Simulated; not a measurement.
Run report: N$_{4}$ (charge +1), geometry relaxation

- system: N$_{4}$, charge +1, multiplicity 2, SMILES N#N.N#[N+]
- method: UKS PBE-D4/def2-SVP

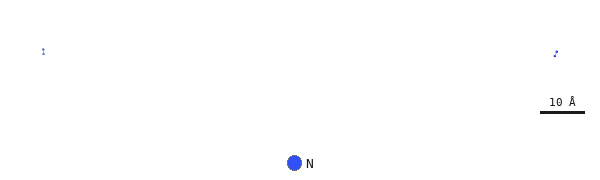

The starting structure (ball-and-stick view, seen on its broad side). Bond lengths as drawn: N–N 1.12 Å.

**The input**
```yaml
crystal:
  periodic: [false, false, false]
  atoms:
    - { symbol: "N", position_ang: [-40.75047314, 35.6899718, -24.06295594] }
    - { symbol: "N", position_ang: [-41.32664087, 34.76342058, -24.2958273] }
    - { symbol: "N", position_ang: [41.55387959, -35.01316629, 24.17452212] }
    - { symbol: "N", position_ang: [40.52323442, -35.4402161, 24.18426112] }
magnetization:
  spin_polarized: true
  initial_magnetization: 1
total_charge: 1
basis:
  gaussian: { orbitals: def2-SVP }
hamiltonian:
  xc: pbe
  dispersion: d4
relax:
  f_tol: 0.002
  max_steps: 150
```

Run on 2 threads of Arm Neoverse V2, 24 GiB of memory available, shared host.

Launched with:
```bash
dft run input.yaml --threads 2 --pin off --max-ram 5120MiB --backend cpu --events-out ev --progress --plain --runs-dir out
```

**Log**
```
The last accepted step is kept in [file] (removed where the run ends without a failure and the disk answers)
Engine: dft, aarch64-unknown-linux-gnu
Functional definition: PBE
  parameter kappa = 0.804
  parameter beta = 0.06672455060314922
  exchange = pbe_x(kappa = kappa, mu = beta*pi^2/3)
  correlation = pbe_c(beta = beta)
688 factors; their error is unknown
mean field evaluation 1: about -5930.2386 eV, gradient 2.9e1 eV
mean field evaluation 2: about -5605.2948 eV, gradient 1.1e2 eV
mean field evaluation 4: about -5933.6236 eV, gradient 1.1e1 eV
mean field evaluation 8: about -5933.6236 eV, gradient 1.1e1 eV
mean field evaluation 16: about -5936.8916 eV, gradient 6.6e-4 eV
mean field -5936.89155246 eV, -218.1767403832 hartree, gradient 6.0e-6 eV, S^2 0.751025; 1 other end points of the search recorded, 0 dependent functions left out
the calculation of the forces begins
reference -5936.89156761 eV, -218.1767409401 hartree; 14, 13 occupied and 42, 43 virtual orbitals, 688 factors
relax step   1: F+E_penalty+E_count = -5936.90754439 eV  Δ(F+E_penalty+E_count) = +0.000e0 eV  max|allowed force component| = 2.759e-4 eV/Å  Δτ_max = 0.0000 Å  (66 SCF iters, accepted)
Total energy: -5936.90755955 eV, -218.1773286329 hartree
Atom 0 at   -40.750473    35.689972   -24.062956 Å, force    -0.000125    -0.000124    -0.000054 eV/Å
Atom 1 at   -41.326641    34.763421   -24.295827 Å, force    -0.000053     0.000276    -0.000051 eV/Å
Atom 2 at    41.553880   -35.013166    24.174522 Å, force    -0.000087    -0.000119     0.000038 eV/Å
Atom 3 at    40.523234   -35.440216    24.184261 Å, force     0.000264    -0.000033     0.000067 eV/Å
Dipole moment:     0.000012     0.000013    -0.000003 e Å
```

**Summary**

| quantity | value |
| --- | --- |
| outcome | converged |
| total energy | −5936.9076 eV |
| mean-field energy | −5936.8916 eV |
| ⟨S²⟩ | 0.751 |
| SCF solution under orbital rotations | stable |
| largest force (length of the vector) | under 0.001 eV/Å |
| wall time | 0.59 s (CPU time 1.1 s) |
| peak memory | 0.099 GiB |

**Notes**

The input already met the tolerances, so nothing moved. 
